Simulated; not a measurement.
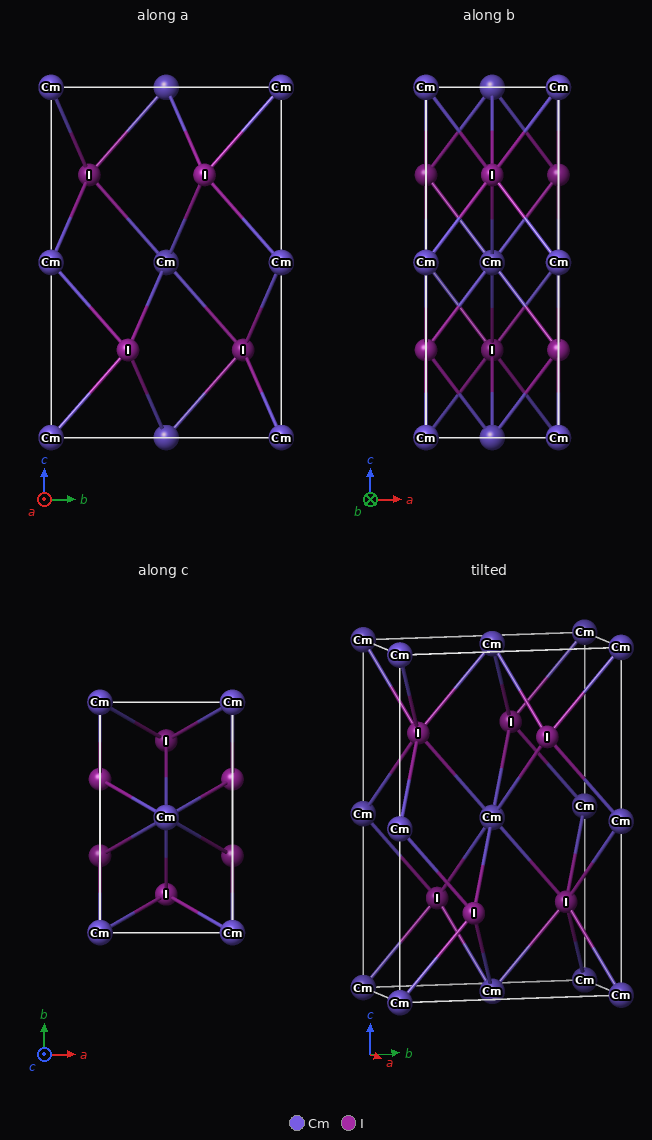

Crystal structure, ball-and-stick style, seen along the a axis, along the b axis, along the c axis and slightly off an axis. The edges of the unit cell are marked.

Lattice parameters: a = 3.779 Å, b = 6.571 Å, c = 9.992 Å, α = 90.00°, β = 90.00°, γ = 90.00°. Put a along x and b in the xy plane.

Question: Express the structure as a POSCAR file.

Answer:
```
Cm I
1.0
     3.779    0.000    0.000
     0.000    6.571    0.000
     0.000    0.000    9.992
Cm I
4 4
Direct
  0.0000 0.0000 0.0000
  0.0000 0.0000 0.5000
  0.5000 0.5000 0.0000
  0.5000 0.5000 0.5000
  0.0000 0.3338 0.2500
  0.5000 0.1662 0.7500
  0.5000 0.8338 0.2500
  0.0000 0.6662 0.7500
```

The structure was taken from a structure type filled with these elements by a generator (whether the compound takes this form wasn't checked). The cell was then strained or its atoms displaced on purpose. It was relaxed at fixed volume with DFT PBE+U, scalar-relativistic, plane waves, PAW.

Cost: the PBE+U fixed-volume relaxation behind this (8 atoms in its input) took 1.8 min (wall time) on 2 threads of Intel Xeon 6975P-C (Granite Rapids). The host was shared with other jobs. The program was a development build.
